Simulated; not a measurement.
# F on Fe(100): the work function

The potential energy of an electron, averaged over planes parallel to the surface, for a clean slab of Fe(100) and one with F on its upper face (PBE). Zero is each slab's Fermi level.

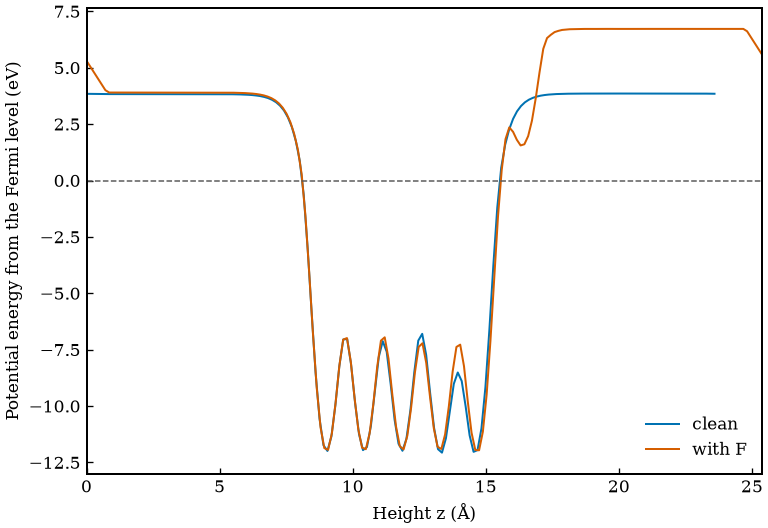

There is one F atom to 16.5 Å² of surface. F raises the work function of the covered face from 3.86 to 6.72 eV; the bare lower face of the same slab stays at 3.90 eV. A rise means that the layer carries a dipole with its negative end outwards, of 0.26 e Å for each adsorbate. The slopes at the cell's edges are the counter-step of the dipole correction.

Unless a measurement is named, the values are calculated.

What the underlying runs cost (PBE, spin-polarised, cutoff 420 eV), all on 4 threads of Arm Neoverse V2, shared host:

| run | formula | atoms | k-mesh | wall time |
| --- | --- | --- | --- | --- |
| relaxation of atoms | Fe | 5 | 10×10×1 | 48 s |
| relaxation of atoms and DOS | Fe10F | 22 | 5×5×1 | 11 min |
